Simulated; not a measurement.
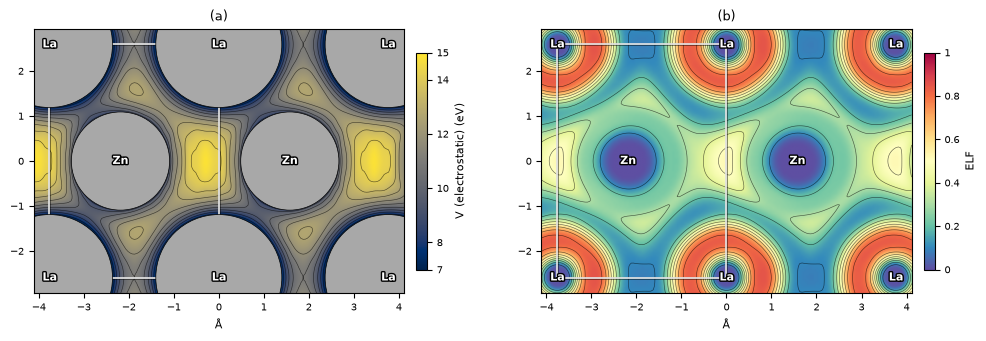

*LaZn. (a) electrostatic potential energy of an electron; (b) ELF on the (11̄0) plane of the conventional cell. Grey discs cover the atomic cores in the potential map.*

Space group P4mm; a generated structure, not necessarily the stable one; built by placing these elements on a known structure type; changed on purpose from its base cell (mode 6 frozen in at -0.206 Å, equal normal strain along x and y -0.0267); not relaxed (largest force 0.8 eV/Å); computed pressure about 4 GPa in this cell; computed without spin polarisation.

All numbers below come from an electronic-structure code, DFT PBE, scalar-relativistic, plane waves, PAW.

### Read the bonding off the picture.

- The section cuts through La and Zn sites.
- La–Zn (3.03 Å): the ELF is about 0.15 at the midpoint (no shared electron pair shows on this line).
- La–Zn (3.39 Å): the ELF is about 0.15 at the midpoint (no localised pair shows between them).
- The features right at La lie inside the PAW spheres, where the map follows smoothed inner orbitals and isn't to be read closely.
- Outside the cores the potential energy rises away from the atoms and is highest about 1.9 Å from the nearest atoms; its zero is arbitrary.

### Does the calculation make it a metal, or give it a gap?

It is metallic or semimetallic at this level of theory: no gap opens.

Time and hardware: the PBE single point behind this (2 atoms in its input) needed 12 s of wall time on 2 threads of Arm Neoverse V1, with a peak memory of 0.48 GiB. Command: `dft run input.yaml --threads 2 --pin off --max-ram 5120MiB --backend cpu --events-out ev --progress --plain --runs-dir out`. The host was shared with other jobs. The program was a development build.
